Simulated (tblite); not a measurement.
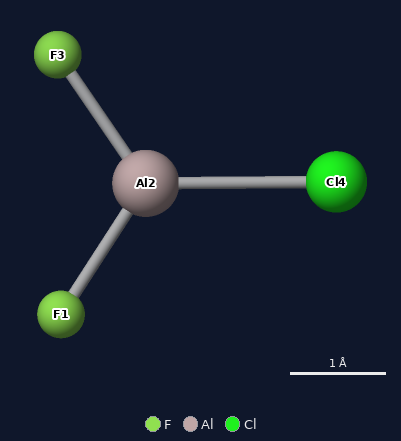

The structure as given in the input (ball-and-stick view, seen on its broad side; atoms are numbered from 1 in the order of the input). Sticks mark near contacts. Bond lengths as drawn: Al–Cl 2.01 Å and Al–F 1.64 Å.

# Run report: AlClF2, frequency calculation

System: AlClF2 (alclf2), SMILES [F][Al]([F])[Cl].
Method: GFN2-xTB harmonic vibrations, gas phase (tblite 0.8.0).

Input file:
```
{"job": {"kind": "ir", "xc": "GFN2-xTB", "basis": "xTB"}, "charge": 0, "multiplicity": 1}
F     -1.123261    -1.220098    -0.338428
Al    -0.038734     0.010827    -0.244471
F     -0.670272     1.452453    -0.717180
Cl     1.852736    -0.233636     0.382732
```

The first line tells a small driver script what to run in tblite; the rest is the geometry in Å.

Launch command:
```bash
OMP_NUM_THREADS=1 python <driver script> task.json out
```

What the program printed:
```
mode    cm-1     km/mol
  1     145.9     10.25
  2     188.8     43.78
  3     264.1     37.89
  4     503.3      3.47
  5     793.4    159.48
  6     837.5    124.31
ZPE 16.347  H(298)-E 31.687  G(298)-E -58.440 kJ/mol  S 302.29 J/(mol K)
```

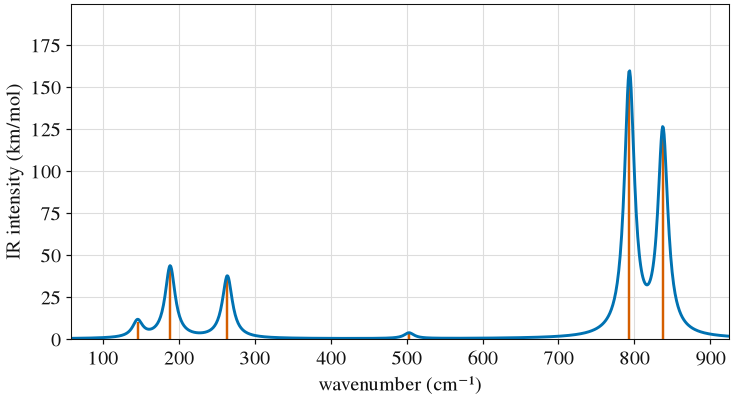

Harmonic infrared spectrum, unscaled: sticks (degenerate modes added up, dark ones marked on the axis) with a Lorentzian envelope of 16 cm⁻¹ full width, scaled to the tallest stick. 6 modes from 146 to 838 cm⁻¹, none imaginary. The strongest line is at 793 cm⁻¹ (159 km/mol). All modes, in cm⁻¹ (km/mol): 146 (10.2), 189 (44), 264 (38), 503 (3.5), 793 (159), 838 (124).

Summary:

```json
{"quantity": "outcome", "value": "converged"}
{"quantity": "total energy", "value": "−416.7151 eV"}
{"quantity": "zero-point energy", "value": "3.9070 kcal/mol"}
{"quantity": "hardware", "value": "1 CPU thread, shared host"}
{"quantity": "peak memory", "value": "0.19 GiB"}
```

Time and hardware: the GFN2-xTB harmonic vibrations run behind this (4 atoms in its input) took 0.22 s (wall time) on one thread of Arm Neoverse N1. The machine was shared with other jobs.
